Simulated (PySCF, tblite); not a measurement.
# C5H10AsB: geometry, infrared bands and NMR shifts

Aim: predict the infrared bands and NMR shifts of C5H10AsB (`B[AsH][C@@H](C)CC#C`).

Computed with tblite 0.8.0 and PySCF 2.14.0, with density-fitted response routines of our own, on a single molecule in the gas phase. Atoms are numbered from 0 throughout.

## (1) The molecule as given

17 atoms, charge 0, multiplicity 1; geometry from: force field or distance geometry start.

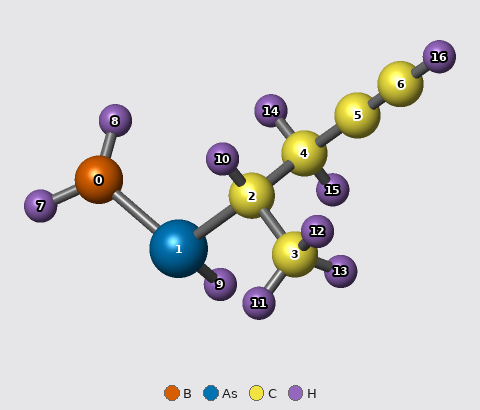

The starting geometry (boron orange, arsenic blue, carbon yellow, hydrogen purple), atoms numbered.

## (2) Optimising the geometry with GFN2-xTB

The job: settings as JSON, then the geometry in Å.

```
{"job": {"kind": "relax", "xc": "GFN2-xTB", "basis": "xTB"}, "charge": 0, "multiplicity": 1}
B     -2.892400     1.369500     0.624000
As    -1.977700    -0.299100    -0.081000
C     -0.047000    -0.334300     0.377700
C      0.425600    -1.746400     0.129400
C      0.708200     0.582800    -0.537200
C      2.122000     0.527000    -0.174100
C      3.284800     0.473400     0.147900
H     -4.057400     1.305600     0.839000
H     -2.357200     2.419300     0.524600
H     -2.112400    -0.352800    -1.625100
H      0.093700    -0.063600     1.450900
H     -0.421200    -2.441600     0.293800
H      1.308100    -1.971400     0.766900
H      0.706000    -1.812400    -0.930700
H      0.327700     1.623100    -0.347000
H      0.556400     0.319500    -1.598300
H      4.326000     0.413400     0.428300
```

Started as:

```
$ OMP_NUM_THREADS=1 python probes_run.py task.json out
```

This one command runs all jobs of the session in turn.

Output:

```text
step      E/eV     max force
  0    -524.15476    2.502
  1    -524.36022    1.969
  2    -524.43207    6.913
  3    -524.68545    2.072
  4    -524.74143    0.665
  5    -524.78906    0.493
  6    -524.81271    0.495
  7    -524.83039    0.320
  8    -524.84741    0.282
  9    -524.86304    0.340
 10    -524.87710    0.333
 11    -524.88775    0.246
 12    -524.89788    0.291
 13    -524.90979    0.332
 14    -524.92255    0.349
 15    -524.93466    0.319
 16    -524.94653    0.266
 17    -524.95914    0.361
 18    -524.97418    0.358
 19    -524.99092    0.367
 20    -525.00417    0.299
 21    -525.01314    0.231
 22    -525.01958    0.205
 23    -525.02449    0.189
 24    -525.03008    0.263
 25    -525.03753    0.278
 26    -525.04567    0.267
 27    -525.05219    0.197
 28    -525.05722    0.190
 29    -525.06239    0.278
 30    -525.06841    0.330
 31    -525.07906    0.226
 32    -525.08677    0.248
 33    -525.09691    0.264
 34    -525.10877    0.442
 35    -525.12244    0.420
 36    -525.13282    0.282
 37    -525.13397    0.445
 38    -525.14723    0.263
 39    -525.15354    0.187
 40    -525.16369    0.218
 41    -525.17059    0.280
 42    -525.17836    0.217
 43    -525.18637    0.181
 44    -525.19245    0.187
 45    -525.19503    0.191
 46    -525.19783    0.143
 47    -525.20084    0.128
 48    -525.20406    0.126
 49    -525.20730    0.121
 50    -525.20983    0.115
 51    -525.21190    0.113
 52    -525.21457    0.105
 53    -525.21644    0.076
 54    -525.21749    0.088
 55    -525.21821    0.087
 56    -525.21893    0.069
 57    -525.21998    0.051
 58    -525.22032    0.042
 59    -525.22065    0.040
 60    -525.22088    0.034
 61    -525.22115    0.033
 62    -525.22142    0.045
 63    -525.22176    0.052
 64    -525.22212    0.052
 65    -525.22247    0.045
 66    -525.22274    0.041
 67    -525.22298    0.037
 68    -525.22319    0.031
 69    -525.22334    0.029
 70    -525.22344    0.024
 71    -525.22353    0.023
 72    -525.22363    0.027
 73    -525.22373    0.027
 74    -525.22381    0.027
 75    -525.22388    0.018
 76    -525.22396    0.025
 77    -525.22406    0.022
 78    -525.22418    0.025
 79    -525.22429    0.023
 80    -525.22441    0.032
 81    -525.22455    0.037
 82    -525.22471    0.031
 83    -525.22485    0.031
 84    -525.22496    0.026
 85    -525.22508    0.035
 86    -525.22523    0.037
 87    -525.22539    0.039
 88    -525.22554    0.040
 89    -525.22568    0.032
 90    -525.22585    0.036
 91    -525.22604    0.043
 92    -525.22623    0.046
 93    -525.22637    0.032
 94    -525.22646    0.023
 95    -525.22653    0.019
 96    -525.22658    0.022
 97    -525.22661    0.017
 98    -525.22663    0.011
 99    -525.22664    0.008
```

Along the way: (not every step is listed)

| step | energy from step 0 (eV) | largest force (eV/Å) |
| --- | --- | --- |
| 0 | 0.0000 | 2.5017 |
| 1 | -0.2055 | 1.9691 |
| 2 | -0.2773 | 6.9132 |
| 3 | -0.5307 | 2.0723 |
| 4 | -0.5867 | 0.6651 |
| 5 | -0.6343 | 0.4926 |
| 6 | -0.6580 | 0.4952 |
| 7 | -0.6756 | 0.3205 |
| 8 | -0.6926 | 0.2822 |
| 16 | -0.7918 | 0.2662 |
| 24 | -0.8753 | 0.2631 |
| 32 | -0.9320 | 0.2477 |
| 40 | -1.0089 | 0.2180 |
| 48 | -1.0493 | 0.1262 |
| 56 | -1.0642 | 0.0693 |
| 64 | -1.0674 | 0.0523 |
| 72 | -1.0689 | 0.0266 |
| 80 | -1.0697 | 0.0316 |
| 88 | -1.0708 | 0.0403 |
| 94 | -1.0717 | 0.0227 |
| 95 | -1.0718 | 0.0187 |
| 96 | -1.0718 | 0.0220 |
| 97 | -1.0719 | 0.0171 |
| 98 | -1.0719 | 0.0110 |
| 99 | -1.0719 | 0.0082 |

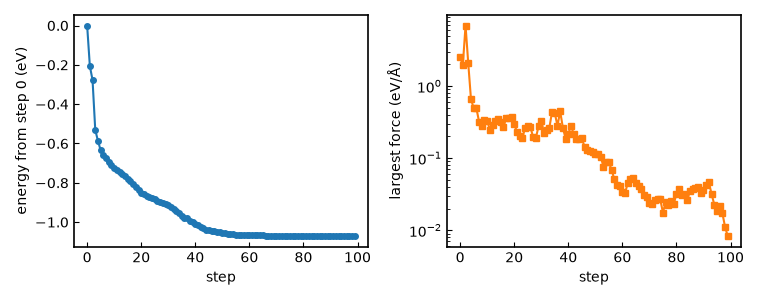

Energy and force, step by step.

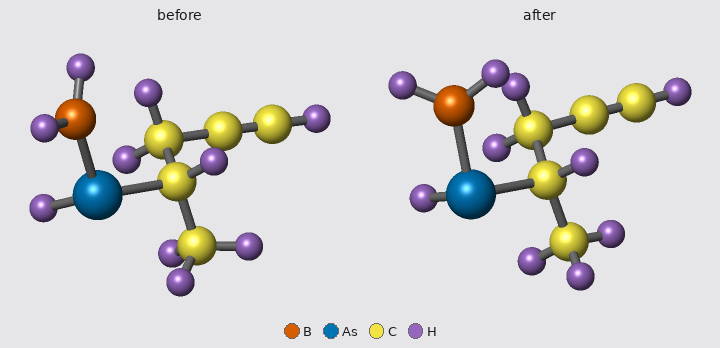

Before and after, at one scale.

Distances of close pairs at the start and the end, largest changes first:

| bond | before (Å) | after (Å) | change (Å) |
| --- | --- | --- | --- |
| B0–As1 | 2.029 | 1.974 | -0.056 |
| As1–H9 | 1.551 | 1.511 | -0.040 |
| C2–C4 | 1.499 | 1.532 | +0.033 |
| C6–H16 | 1.080 | 1.049 | -0.031 |
| As1–C2 | 1.985 | 2.014 | +0.030 |
| C4–H14 | 1.124 | 1.098 | -0.026 |
| C3–H12 | 1.112 | 1.090 | -0.022 |
| C2–H10 | 1.116 | 1.097 | -0.018 |

The next job starts from the end point, and lists it.

## (3) Vibrational analysis with GFN2-xTB

The job: settings as JSON, then the geometry in Å.

```
{"job": {"kind": "ir", "xc": "GFN2-xTB", "basis": "xTB"}, "charge": 0, "multiplicity": 1}
B     -2.511253     1.418518     0.422842
As    -2.159025    -0.490312     0.065196
C     -0.169303    -0.498035     0.379911
C      0.425722    -1.868337     0.076047
C      0.521207     0.591670    -0.447041
C      1.933055     0.685918    -0.139420
C      3.093257     0.749208     0.148375
H     -3.260208     2.048447    -0.220793
H     -2.062098     1.923198     1.383018
H     -2.074922    -0.383933    -1.439386
H     -0.024554    -0.276160     1.444725
H     -0.045386    -2.633014     0.694629
H      1.498816    -1.874651     0.266803
H      0.260268    -2.126907    -0.970893
H      0.052955     1.564206    -0.248180
H      0.401902     0.369647    -1.514675
H      4.112568     0.812566     0.387857
```

Output:

```text
mode    cm-1     km/mol
  1      65.7      0.57
  2      69.9      0.12
  3     107.0      0.79
  4     140.2      0.47
  5     219.7      3.50
  6     230.9      0.21
  7     258.8      1.95
  8     271.8      0.56
  9     306.8      0.21
 10     361.8      1.09
 11     410.0      9.18
 12     491.2     18.94
 13     582.9      7.18
 14     588.4     16.79
 15     640.9     21.91
 16     672.1     16.59
 17     711.0     42.74
 18     729.1     21.15
 19     796.5    110.76
 20     882.4      0.54
 21     917.4     10.13
 22    1004.4     12.03
 23    1016.3     11.09
 24    1086.9      3.80
 25    1119.9      3.73
 26    1162.6     76.23
 27    1167.4      6.69
 28    1216.5      4.69
 29    1279.7      1.79
 30    1312.6      3.79
 31    1407.3      5.19
 32    1437.7      0.72
 33    1486.4      2.59
 34    1493.9      5.53
 35    1843.4    722.88
 36    2289.2     12.23
 37    2599.0    126.05
 38    2637.0    143.33
 39    2889.8     26.97
 40    2897.3     64.77
 41    2915.0     42.39
 42    2988.2     42.32
 43    2996.9     34.05
 44    3007.7     31.79
 45    3396.1      1.82
```

Which atoms move in the most intense modes:

| cm⁻¹ | km/mol | atoms |
| --- | --- | --- |
| 711 | 42.7 | H8 32 %, H7 30 %, B0 22 %, H9 11 % |
| 796 | 110.8 | H9 36 %, H8 25 %, B0 20 %, H7 18 % |
| 1163 | 76.2 | H8 45 %, H7 43 %, B0 11 % |
| 1843 | 722.9 | H9 99 % |
| 2599 | 126.0 | H8 79 %, H7 16 % |
| 2637 | 143.3 | H7 76 %, H8 14 %, B0 10 % |
| 2897 | 64.8 | H14 48 %, H10 24 %, H15 19 % |
| 2915 | 42.4 | H15 67 %, H14 28 % |

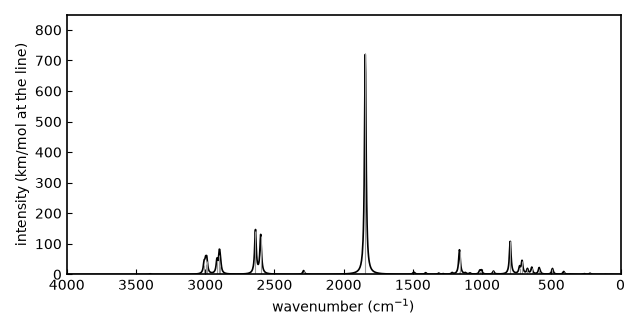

The infrared spectrum from these modes, unscaled. Lines are broadened to a width of 14 cm⁻¹ (Lorentzian).

## (4) Shielding tensors: PBE0/pcSseg-1

The job, as its differences from that of step 3:

```diff
@@ -1,2 +1,2 @@
-{"job": {"kind": "ir", "xc": "GFN2-xTB", "basis": "xTB"}, "charge": 0, "multiplicity": 1}
+{"job": {"kind": "nmr", "xc": "PBE0", "basis": "pcSseg-1"}, "charge": 0, "multiplicity": 1}
 B     -2.511253     1.418518     0.422842
```

With the program's defaults for keys left out, this is: GIAO PBE0/pcSseg-1 NMR shielding, non-relativistic, gas phase.

Output:

```text
coarse grid: 63136 points
cycle   1  E = -2456.2987767689  dE = -2.193e-01  |g| = 7.686e-01  |ddm| = 3.932e+00
cycle   2  E = -2456.3047154877  dE = -5.939e-03  |g| = 5.994e-01  |ddm| = 1.009e+00
cycle   3  E = -2456.3507345652  dE = -4.602e-02  |g| = 1.155e-01  |ddm| = 5.623e-01
cycle   4  E = -2456.3532027479  dE = -2.468e-03  |g| = 3.645e-02  |ddm| = 1.612e-01
cycle   5  E = -2456.3535504211  dE = -3.477e-04  |g| = 7.900e-03  |ddm| = 4.041e-02
cycle   6  E = -2456.3535661005  dE = -1.568e-05  |g| = 2.027e-03  |ddm| = 1.143e-02
cycle   7  E = -2456.3535668799  dE = -7.795e-07  |g| = 1.317e-03  |ddm| = 2.976e-03
final grid: 134048 points
cycle   8  E = -2456.3535870249  dE =  1.443e-06  |g| = 2.782e-03  |ddm| = 3.911e-03
cycle   9  E = -2456.3535794526  dE =  7.572e-06  |g| = 6.156e-03  |ddm| = 6.460e-03
cycle  10  E = -2456.3535889623  dE = -9.510e-06  |g| = 2.045e-04  |ddm| = 4.421e-03
cycle  11  E = -2456.3535889738  dE = -1.151e-08  |g| = 2.367e-05  |ddm| = 2.428e-04
cycle  12  E = -2456.3535889740  dE = -1.569e-10  |g| = 5.527e-06  |ddm| = 3.223e-05
converged SCF energy = -2456.3535889740

GIAO shielding tensors (ppm)
atom      isotropic    diamagn.    paramagn.     s11        s22        s33       span
  0 B       -6.855     192.941    -199.796   -134.490    -25.190    139.115    273.605
  1 As    1417.375    2877.336   -1459.961   1132.361   1437.113   1682.651    550.290
  2 C      144.025     248.215    -104.190    127.942    140.886    163.247     35.306
  3 C      163.719     246.407     -82.688    152.616    154.338    184.203     31.588
  4 C      147.426     251.121    -103.696    119.065    146.758    176.454     57.389
  5 C       98.160     259.139    -160.978     -3.780      2.928    295.333    299.114
  6 C      110.910     258.184    -147.274     39.869     43.103    249.757    209.888
  7 H       21.752      28.924      -7.172     10.277     26.770     28.209     17.931
  8 H       21.564      29.439      -7.875      8.365     26.767     29.562     21.197
  9 H       27.665      29.753      -2.088     21.030     25.611     36.352     15.322
 10 H       28.923      32.467      -3.544     25.845     27.567     33.358      7.513
 11 H       30.081      29.348       0.734     25.576     28.061     36.607     11.031
 12 H       29.476      29.648      -0.172     23.846     28.795     35.787     11.941
 13 H       30.897      30.093       0.804     26.838     29.500     36.354      9.516
 14 H       29.454      30.533      -1.079     22.841     31.771     33.749     10.908
 15 H       29.459      29.915      -0.456     24.281     31.557     32.540      8.259
 16 H       30.206      34.368      -4.162     24.934     25.041     40.643     15.708
```

Wall time 62 s (1 thread of Arm Neoverse N1, shared host); peak memory 0.99 GiB.

Shifts follow as δ = σ(reference) − σ, with reference shieldings (ppm) from runs at the same level and on the same kind of geometry: 1H TMS 31.72, 13C TMS 186.9, 11B BF3·OEt2 100.1, 75As AsH3 1989. The references are single molecules in the gas phase. Shifts against hydride references such as AlH4− lie on their own scale. Atoms listed in one row are averaged.

| atoms | environment | σ (ppm) | δ (ppm) |
| --- | --- | --- | --- |
| C5 | alkyne carbon | 98.2 | 88.8 |
| C6 | terminal alkyne carbon | 110.9 | 76.0 |
| C2 | sp3 CH bonded to As | 144.0 | 42.9 |
| C4 | propargylic sp3 CH2 | 147.4 | 39.5 |
| C3 | methyl carbon | 163.7 | 23.2 |
| H7, H8 | hydrogen on a boron bonded to As | 21.66 | 10.06 |
| H9 | hydrogen on an arsenic bonded to C, B | 27.66 | 4.05 |
| H10 | hydrogen on an sp3 CH bonded to As | 28.92 | 2.79 |
| H14 | hydrogen on a propargylic sp3 CH2 | 29.45 | 2.26 |
| H15 | hydrogen on a propargylic sp3 CH2 | 29.46 | 2.26 |
| H11, H12, H13 | hydrogen on a methyl carbon | 30.15 | 1.57 |
| H16 | hydrogen on a terminal alkyne carbon | 30.21 | 1.51 |
| B0 | boron bonded to As, 2 H | -6.9 | 106.9 |
| As1 | arsenic bonded to C, B, H | 1417 | 571 |

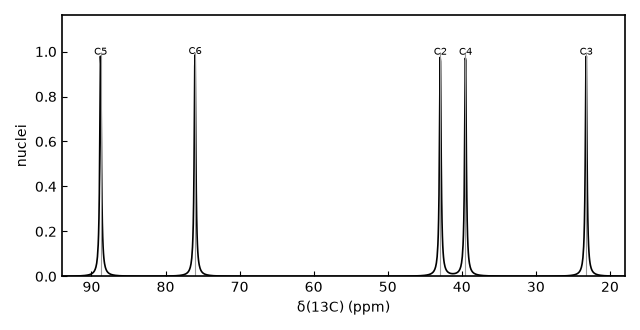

13C lines at the computed shifts, without couplings. Lines are broadened to a width of 0.26 ppm (Lorentzian).

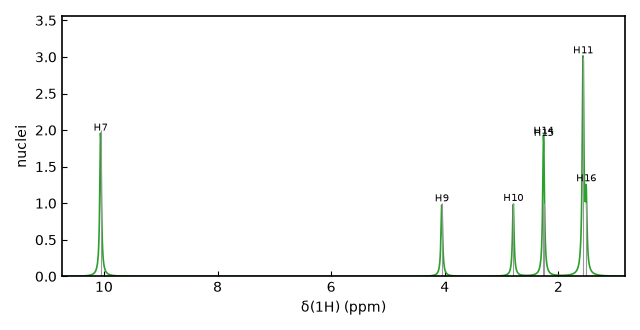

1H lines at the computed shifts, without couplings. Lines are broadened to a width of 0.03 ppm (Lorentzian).

The run also stored atomic charges by several schemes (e):

| atoms | Mulliken | IAO | Hirshfeld | ESP fit |
| --- | --- | --- | --- | --- |
| B0 | 0.02 | -0.20 | 0.07 | 0.34 |
| As1 | -0.04 | 0.27 | 0.11 | -0.28 |
| C2 | -0.49 | -0.23 | -0.05 | 0.38 |
| C3 | -0.19 | -0.42 | -0.13 | -0.57 |
| C4 | -0.09 | -0.27 | -0.06 | -0.54 |
| C5 | 0.18 | -0.02 | -0.03 | 0.27 |
| C6 | -0.39 | -0.25 | -0.12 | -0.61 |

Mulliken charges:

B0 0.02; As1 -0.04; C2 -0.49; C3 -0.19; C4 -0.09; C5 0.18; C6 -0.39; H7 0.03; H8 0.03; H9 0.05; H10 0.15; H11 0.13; H12 0.14; H13 0.11; H14 0.17; H15 0.15; H16 0.04

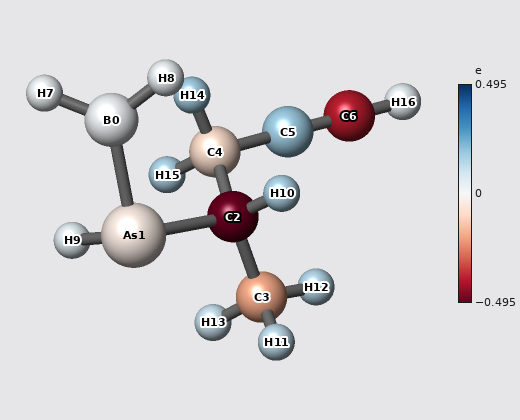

Mulliken charges, as colours on the atoms.

Mayer bond orders: B0–As1 1.15, As1–C2 0.97, C2–C3 1.01, C2–C4 0.98, C4–C5 1.13, C5–C6 2.51.

## (5) Summary of results

```
                                                              quantity                                          value
                             strongest single infrared mode (GFN2-xTB)                          1843 cm⁻¹, 723 km/mol
                                          zero-point energy (GFN2-xTB)                                  80.2 kcal/mol
                                13C shifts against TMS (PBE0/pcSseg-1)               88.8, 76.0, 42.9, 39.5, 23.2 ppm
1H shifts against TMS (PBE0/pcSseg-1, means over atoms taken as alike)  10.06, 4.05, 2.79, 2.26, 2.26, 1.57, 1.51 ppm
                           11B shifts against BF3·OEt2 (PBE0/pcSseg-1)                                      106.9 ppm
                              75As shifts against AsH3 (PBE0/pcSseg-1)                                        571 ppm
```

What this shows: Over 99 steps the energy fell by 1.072 eV; of the close pairs, B0–As1 changed most, 2.029 to 1.974 Å. All 45 modes are real, so the xTB geometry is a minimum. The strongest single mode, at 1843 cm⁻¹, moves mainly H9. GFN2-xTB is a fitted tight-binding method: band positions and strengths are rough. Its intensities can rank the bands wrongly. At PBE0/pcSseg-1: The largest span, 550 ppm, is at As1, where the paramagnetic term is -1460 ppm. Spin-orbit coupling is left out, which matters for shieldings and couplings at and beside the heavy atoms.
